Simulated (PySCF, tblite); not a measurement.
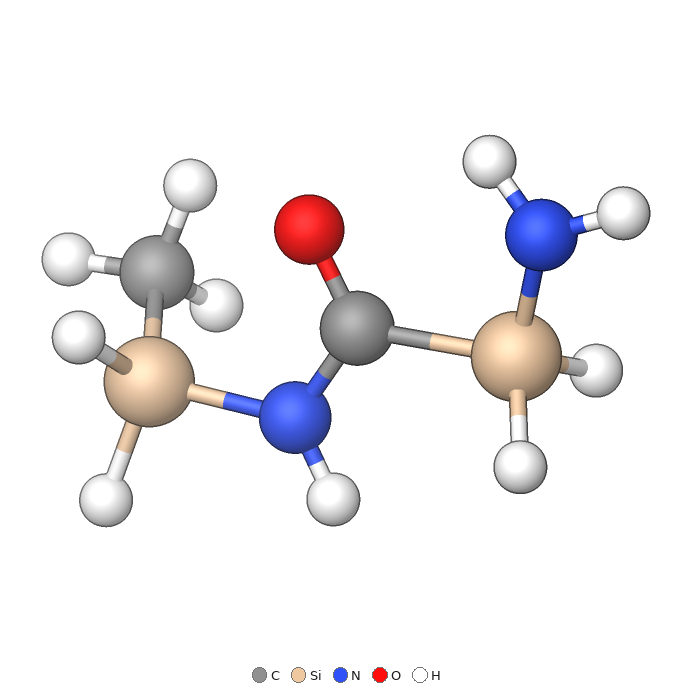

Every bond is drawn as one stick, whatever its order.

The computed structure is the end point of a GFN2-xTB optimisation. A GFN2-xTB frequency run at this geometry shows a minimum.

> Which formula does it have?

C2H10N2OSi2, 17 atoms: 2 carbon, 10 hydrogen, 2 nitrogen, 1 oxygen and 2 silicon.

> How many bonds of each kind are drawn?

4 Si–H, 3 C–H, 3 N–H, 2 C–Si, 2 N–Si, 1 C–N, 1 C–O.

More results for the same structure follow; atom numbers are the same in all pictures, views and colours differ.

**Symmetry**

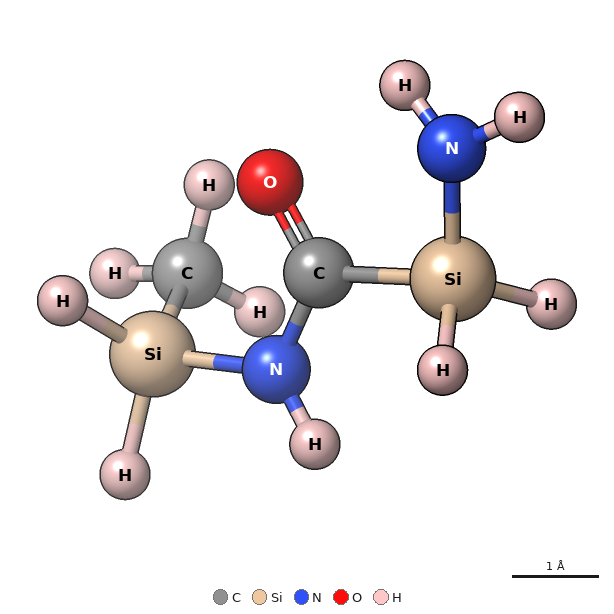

Depth is shown by fading: the farther an atom, the more it takes the colour of the background. A GFN2-xTB frequency run at this geometry shows a minimum. Masses are those of the most abundant isotopes; constants are for the rigid equilibrium geometry.

> Classify the rotor and give the rotational constants (MHz).

An asymmetric top (C1): A = 4491, B = 816, C = 760 MHz. Ray's parameter κ is −0.97, close to the prolate limit.

**Electronic properties**

A GFN2-xTB frequency run at this geometry shows a minimum. Method: PBE0/pcSseg-1, gas phase (PySCF 2.14.0).

> What is the LUMO energy (Kohn–Sham orbital)?

−0.26 eV.

> Give the HOMO energy (Kohn–Sham orbital) at this level.

−7.22 eV.

> What is the dipole moment?

2.12 D.

**Charges**

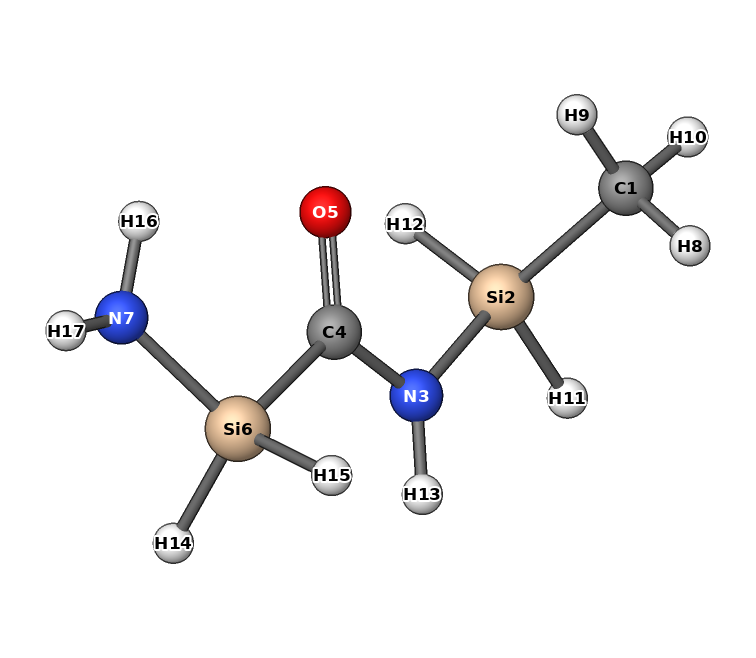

The questions are on ESP-fitted charges. A GFN2-xTB frequency run at this geometry shows a minimum. Properties computed with PBE0/pcSseg-1, gas phase (PySCF 2.14.0).

Give the ESP-fitted charges atom by atom.

```json
{"atom": "C1", "value (e)": "−0.58"}
{"atom": "Si2", "value (e)": "0.71"}
{"atom": "N3", "value (e)": "−0.62"}
{"atom": "C4", "value (e)": "0.36"}
{"atom": "O5", "value (e)": "−0.45"}
{"atom": "Si6", "value (e)": "0.70"}
{"atom": "N7", "value (e)": "−1.00"}
{"atom": "H8", "value (e)": "0.15"}
{"atom": "H9", "value (e)": "0.16"}
{"atom": "H10", "value (e)": "0.13"}
{"atom": "H11", "value (e)": "−0.17"}
{"atom": "H12", "value (e)": "−0.12"}
{"atom": "H13", "value (e)": "0.31"}
{"atom": "H14", "value (e)": "−0.15"}
{"atom": "H15", "value (e)": "−0.18"}
{"atom": "H16", "value (e)": "0.35"}
{"atom": "H17", "value (e)": "0.41"}
```

**NMR shielding**

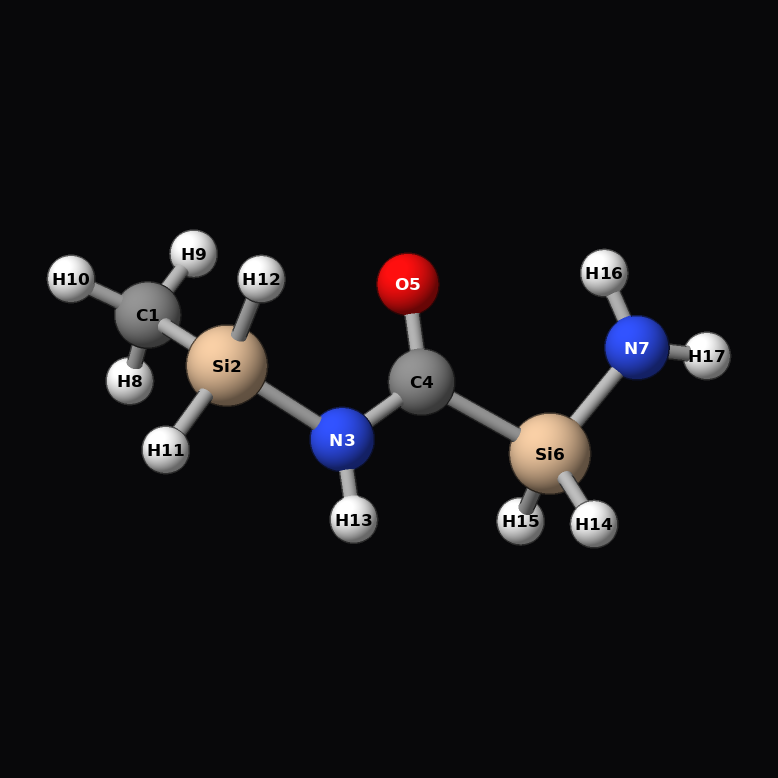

A GFN2-xTB frequency run at this geometry shows a minimum. Method: GIAO PBE0/pcSseg-1 NMR shielding, non-relativistic, gas phase (PySCF 2.14.0). Principal shieldings σ11 ≤ σ22 ≤ σ33, span Ω = σ33 − σ11, skew κ = 3(σiso − σ22)/Ω.

> Which C atom has the most anisotropic shielding?

C4, with a span of 184 ppm.

Give the shielding tensors of the C atoms.

```tsv
atom	σ11	σ22	σ33	σiso	Ω	κ
C1	179.0	194.3	198.0	190.5	19.0	−0.61
C4	−82.4	−36.8	102.1	−5.7	184.5	0.51
```

Shieldings and span in ppm.

**Quadrupole coupling**

A GFN2-xTB frequency run at this geometry shows a minimum. Electric field gradients from the ground-state density, PBE0/pcSseg-1 (PySCF 2.14.0), non-relativistic apart from any core potentials.

Give the largest field-gradient component, the quadrupole coupling constant and the asymmetry for 14N at N3 (Q = 20.44 mb), 17O at O5 (Q = −25.6 mb), 14N at N7 (Q = 20.44 mb).

```
atom  V_zz (a.u.)  e²qQ/h (MHz)     η
  N3       −0.644         −3.09  0.51
  O5       −1.503          9.04  0.02
  N7       −0.973         −4.67  0.24
```

The geometry is semi-empirical. Around Si such bond lengths and angles can be off by a tenth of an ångström or more and by several degrees, and values that hang on the shape move with them.

Wall time with 17 atoms in the input: PBE0/pcSseg-1 NMR shielding in PySCF, 59 s, on one thread of Arm Neoverse N1. The hosts were shared with other jobs.
